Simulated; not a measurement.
# 64-atom supercell of rocksalt NaI

Wanted: energy, pressure and frontier levels of the defect-free cell (PBEsol, HSE06 and r²SCAN).

Program: an electronic-structure code, PAW, plane waves. These are calculated values, not measurements.

**1. The starting cell**

64 atoms (32 I, 32 Na); a = 12.800 Å, b = 12.800 Å, c = 12.800 Å, α = 90.00°, β = 90.00°, γ = 90.00°.

Steps to follow: (2) PBEsol single point at the Γ point alone, on 1 × NVIDIA GB300 Max-Q with 8 threads of Arm Neoverse-V2; (3) HSE06 single point at the Γ point alone, on 1 × NVIDIA GB300 Max-Q with 8 threads of Arm Neoverse-V2; (4) r²SCAN single point at the Γ point alone, on 1 × NVIDIA GB300 Max-Q with 8 threads of Arm Neoverse-V2.

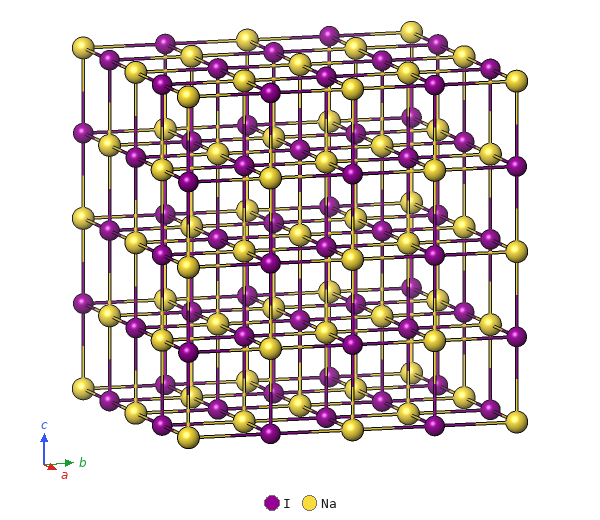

The starting cell, seen slightly off an axis (iodine purple, sodium yellow). Atoms on faces are repeated.

**2. PBEsol on the given atoms**

The input, in.yaml:

```yaml
crystal:
  lattice:
    - [12.800000, 0.000000, 0.000000]
    - [0.000000, 12.800000, 0.000000]
    - [0.000000, 0.000000, 12.800000]
  atoms:
    - { symbol: I, position: [0.250000, 0.000000, 0.000000] }
    - { symbol: I, position: [0.250000, 0.000000, 0.500000] }
    - { symbol: I, position: [0.250000, 0.500000, 0.000000] }
    - { symbol: I, position: [0.250000, 0.500000, 0.500000] }
    - { symbol: I, position: [0.750000, 0.000000, 0.000000] }
    - { symbol: I, position: [0.750000, 0.000000, 0.500000] }
    - { symbol: I, position: [0.750000, 0.500000, 0.000000] }
    - { symbol: I, position: [0.750000, 0.500000, 0.500000] }
    - { symbol: I, position: [0.000000, 0.250000, 0.000000] }
    - { symbol: I, position: [0.000000, 0.250000, 0.500000] }
    - { symbol: I, position: [0.000000, 0.750000, 0.000000] }
    - { symbol: I, position: [0.000000, 0.750000, 0.500000] }
    - { symbol: I, position: [0.500000, 0.250000, 0.000000] }
    - { symbol: I, position: [0.500000, 0.250000, 0.500000] }
    - { symbol: I, position: [0.500000, 0.750000, 0.000000] }
    - { symbol: I, position: [0.500000, 0.750000, 0.500000] }
    - { symbol: I, position: [0.000000, 0.000000, 0.250000] }
    - { symbol: I, position: [0.000000, 0.000000, 0.750000] }
    - { symbol: I, position: [0.000000, 0.500000, 0.250000] }
    - { symbol: I, position: [0.000000, 0.500000, 0.750000] }
    - { symbol: I, position: [0.500000, 0.000000, 0.250000] }
    - { symbol: I, position: [0.500000, 0.000000, 0.750000] }
    - { symbol: I, position: [0.500000, 0.500000, 0.250000] }
    - { symbol: I, position: [0.500000, 0.500000, 0.750000] }
    - { symbol: I, position: [0.250000, 0.250000, 0.250000] }
    - { symbol: I, position: [0.250000, 0.250000, 0.750000] }
    - { symbol: I, position: [0.250000, 0.750000, 0.250000] }
    - { symbol: I, position: [0.250000, 0.750000, 0.750000] }
    - { symbol: I, position: [0.750000, 0.250000, 0.250000] }
    - { symbol: I, position: [0.750000, 0.250000, 0.750000] }
    - { symbol: I, position: [0.750000, 0.750000, 0.250000] }
    - { symbol: I, position: [0.750000, 0.750000, 0.750000] }
    - { symbol: Na, position: [0.000000, 0.000000, 0.000000] }
    - { symbol: Na, position: [0.000000, 0.000000, 0.500000] }
    - { symbol: Na, position: [0.000000, 0.500000, 0.000000] }
    - { symbol: Na, position: [0.000000, 0.500000, 0.500000] }
    - { symbol: Na, position: [0.500000, 0.000000, 0.000000] }
    - { symbol: Na, position: [0.500000, 0.000000, 0.500000] }
    - { symbol: Na, position: [0.500000, 0.500000, 0.000000] }
    - { symbol: Na, position: [0.500000, 0.500000, 0.500000] }
    - { symbol: Na, position: [0.250000, 0.250000, 0.000000] }
    - { symbol: Na, position: [0.250000, 0.250000, 0.500000] }
    - { symbol: Na, position: [0.250000, 0.750000, 0.000000] }
    - { symbol: Na, position: [0.250000, 0.750000, 0.500000] }
    - { symbol: Na, position: [0.750000, 0.250000, 0.000000] }
    - { symbol: Na, position: [0.750000, 0.250000, 0.500000] }
    - { symbol: Na, position: [0.750000, 0.750000, 0.000000] }
    - { symbol: Na, position: [0.750000, 0.750000, 0.500000] }
    - { symbol: Na, position: [0.250000, 0.000000, 0.250000] }
    - { symbol: Na, position: [0.250000, 0.000000, 0.750000] }
    - { symbol: Na, position: [0.250000, 0.500000, 0.250000] }
    - { symbol: Na, position: [0.250000, 0.500000, 0.750000] }
    - { symbol: Na, position: [0.750000, 0.000000, 0.250000] }
    - { symbol: Na, position: [0.750000, 0.000000, 0.750000] }
    - { symbol: Na, position: [0.750000, 0.500000, 0.250000] }
    - { symbol: Na, position: [0.750000, 0.500000, 0.750000] }
    - { symbol: Na, position: [0.000000, 0.250000, 0.250000] }
    - { symbol: Na, position: [0.000000, 0.250000, 0.750000] }
    - { symbol: Na, position: [0.000000, 0.750000, 0.250000] }
    - { symbol: Na, position: [0.000000, 0.750000, 0.750000] }
    - { symbol: Na, position: [0.500000, 0.250000, 0.250000] }
    - { symbol: Na, position: [0.500000, 0.250000, 0.750000] }
    - { symbol: Na, position: [0.500000, 0.750000, 0.250000] }
    - { symbol: Na, position: [0.500000, 0.750000, 0.750000] }
kpoints:
  mp_grid: { grid: [1, 1, 1] }
hamiltonian:
  xc: pbesol
scf:
  occupations: { method: fermi_dirac, width: 0.01 }
output:
  forces: true
  eigenvalues: true
  stress: true
  populations: true
  eigenstates: { kpoints: [[0, 0, 0]], e_range: [-6.0, 6.0], localisation: true }
```

Command:

```console
$ dft run in.yaml --threads 8 --pin off --max-ram 118750MiB --runs-dir r --events-out ev --progress --plain --backend cuda --devices 0,
```

Only the run's report was kept, not its log:

```csv
item,value
plane waves,40843
k points,1
bands,500
electrons,832
SCF iterations,7
free energy (eV),-285141.5548
E at zero smearing (eV),-285141.5548
Fermi energy (eV),5.067
largest force (eV/Å),0.000 on atom 1
pressure (GPa),0.10
```

It took 5 s on 1 × NVIDIA GB300 Max-Q with 8 threads of Arm Neoverse-V2, shared host; peak host memory 2.6 GiB.

Top filled level 3.263 eV, lowest empty level 6.859 eV: 3.60 eV apart at the Γ point alone.

The states next to the gap (eigenstates.tsv), from the top filled level:

```csv
level (eV),spin,filling,atoms sharing it,main element,its share,largest atom
-0.31,both,2.00,27.6,I,0.90,–
-0.31,both,2.00,28.4,I,0.90,–
-0.31,both,2.00,31.3,I,0.90,–
-0.31,both,2.00,32.8,I,0.90,–
0.00,both,2.00,37.6,I,0.92,–
0.00,both,2.00,37.6,I,0.92,–
0.00,both,2.00,37.6,I,0.92,–
3.60,both,0.00,61.1,Na,0.61,–
```

**3. Single point with HSE06**

Changes to in.yaml since step 2:

```diff
@@ -73,3 +73,3 @@
 hamiltonian:
-  xc: pbesol
+  xc: hse06
 scf:
@@ -79,3 +79,2 @@
   eigenvalues: true
-  stress: true
   populations: true
```

Command:

```console
$ dft run in.yaml --threads 8 --pin off --max-ram 118750MiB --runs-dir r --events-out ev --progress --plain --backend cuda --devices 0,
```

From the report of the run (the log itself wasn't saved):

```csv
item,value
plane waves,40843
k points,1
bands,500
electrons,832
SCF iterations,11
outer exchange loops,2
free energy (eV),-288219.9211
E at zero smearing (eV),-288219.9211
Fermi energy (eV),5.048
largest force (eV/Å),0.000 on atom 1
```

It took 57 s on 1 × NVIDIA GB300 Max-Q with 8 threads of Arm Neoverse-V2, shared host; peak host memory 6.1 GiB.

Spacing of the frontier levels at the Γ point alone: 4.78 eV (2.653 to 7.432 eV).

Frontier states and how far they spread:

```csv
level (eV),spin,filling,atoms sharing it,main element,its share,largest atom
-0.33,both,2.00,19.7,I,0.90,–
-0.33,both,2.00,19.9,I,0.90,–
-0.33,both,2.00,20.0,I,0.90,–
-0.33,both,2.00,20.1,I,0.90,–
0.00,both,2.00,37.6,I,0.92,–
0.00,both,2.00,37.6,I,0.92,–
0.00,both,2.00,37.6,I,0.92,–
4.78,both,0.00,61.1,Na,0.61,–
```

**4. r²SCAN single point**

Changes to in.yaml since step 3:

```diff
@@ -73,3 +73,3 @@
 hamiltonian:
-  xc: hse06
+  xc: r2scan
 scf:
```

Command:

```console
$ dft run in.yaml --threads 8 --pin off --max-ram 118750MiB --runs-dir r --events-out ev --progress --plain --backend cuda --devices 0,
```

Only the run's report was kept, not its log:

```csv
item,value
plane waves,52971
k points,1
bands,500
electrons,832
SCF iterations,7
free energy (eV),-288627.0757
E at zero smearing (eV),-288627.0757
Fermi energy (eV),5.300
largest force (eV/Å),0.000 on atom 1
```

Run time: 8.2 s. Hardware: 1 × NVIDIA GB300 Max-Q with 8 threads of Arm Neoverse-V2, shared host; peak host memory 4.7 GiB.

At the Γ point alone the filled levels end at 3.027 eV and the empty ones begin at 7.561 eV, a spacing of 4.53 eV.

Frontier states and how far they spread:

```csv
level (eV),spin,filling,atoms sharing it,main element,its share,largest atom
-0.31,both,2.00,27.1,I,0.90,–
-0.31,both,2.00,32.5,I,0.90,–
-0.31,both,2.00,35.5,I,0.90,–
-0.31,both,2.00,38.5,I,0.90,–
0.00,both,2.00,37.7,I,0.92,–
0.00,both,2.00,37.7,I,0.92,–
0.00,both,2.00,37.7,I,0.92,–
4.53,both,0.00,61.3,Na,0.60,–
```

**5. Results**

```
 level         time  top filled to lowest empty (eV)  energy (eV/atom)  pressure (GPa)
PBEsol    5 s (GPU)                             3.60        -4455.3368            0.10
 HSE06   57 s (GPU)                             4.78        -4503.4363               -
r²SCAN  8.2 s (GPU)                             4.53        -4509.7981               -
```

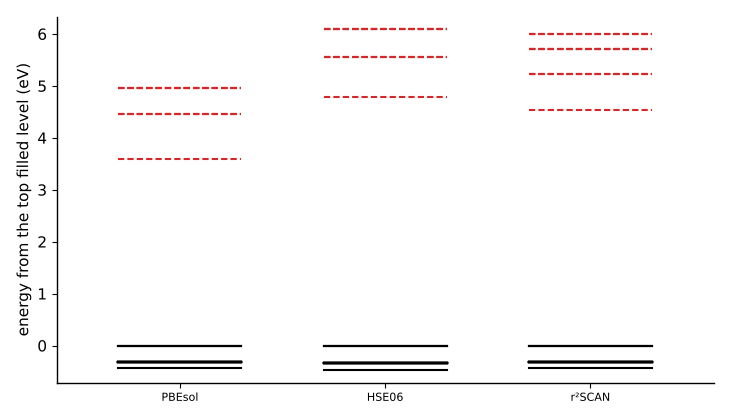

Levels near the gap by PBEsol, HSE06, r²SCAN: filled black, empty red and dashed.

**In words.** At the same k points, PBEsol gives a spacing 1.18 eV smaller and r²SCAN gives a spacing 0.24 eV smaller than the 4.78 eV of HSE06. The price of HSE06 is about 11 times the time of PBEsol here. Spin–orbit coupling is left out, which matters for the band edges of the heavier elements here. With one k point the spacing samples only the states that fold onto it, so it can exceed the gap over the zone.
